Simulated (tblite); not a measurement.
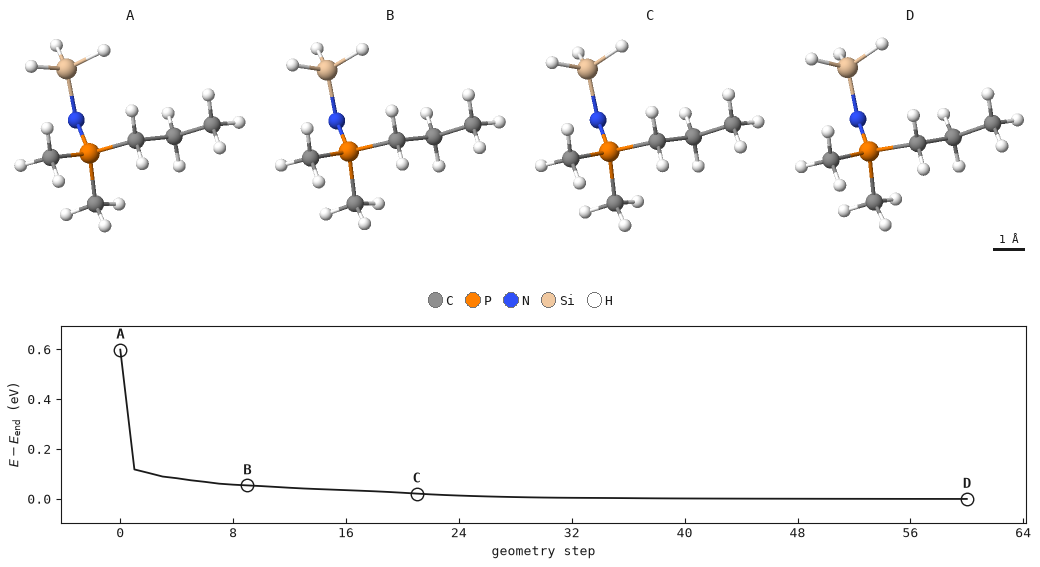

Frames of a relaxation of C5H16NPSi, marked on the history of the run. A ball-and-stick model, seen face on.

These are results of GFN2-xTB geometry optimisation, gas phase (tblite 0.8.0), not measurements. 

What happens along the run?

An H atom moves most after the best rigid fit: 0.40 Å. By element the largest moves are H 0.40 Å, C 0.18 Å, N 0.16 Å, Si 0.12 Å, P 0.07 Å. Among the contacts that change: N–P 1.697 → 1.563 Å, C–P 1.766 → 1.851 Å, C–P 1.789 → 1.825 Å, N–Si 1.742 → 1.715 Å. Among the angles between lasting bonds that change: P–N–Si 118.0° → 128.6°, C–C–P 115.6° → 109.5°, N–Si–H 109.3° → 103.5°. Over 60 geometry steps the energy falls by 0.599 eV. From step 0 to 9: an H atom moves most (0.11 Å), energy −0.545 eV. From step 9 to 21: an H atom moves most (0.19 Å), energy −0.033 eV. From step 21 to 60: an H atom moves most (0.18 Å), energy −0.022 eV.

```csv
step,"E − E(0), eV"
0,0.0000
1,-0.4807
2,-0.4948
3,-0.5093
4,-0.5160
5,-0.5243
6,-0.5306
7,-0.5379
8,-0.5419
9,-0.5448
10,-0.5476
13,-0.5573
15,-0.5617
18,-0.5685
21,-0.5777
23,-0.5835
26,-0.5892
28,-0.5917
31,-0.5942
34,-0.5953
36,-0.5960
39,-0.5971
42,-0.5977
44,-0.5980
47,-0.5983
49,-0.5985
52,-0.5987
55,-0.5990
57,-0.5991
60,-0.5992
```

The GFN2-xTB geometry optimisation behind this (24 atoms in its input) took 0.61 s of wall time on one thread of Arm Neoverse V1, with a peak memory of 0.17 GiB. The host was shared, so the time is rough.
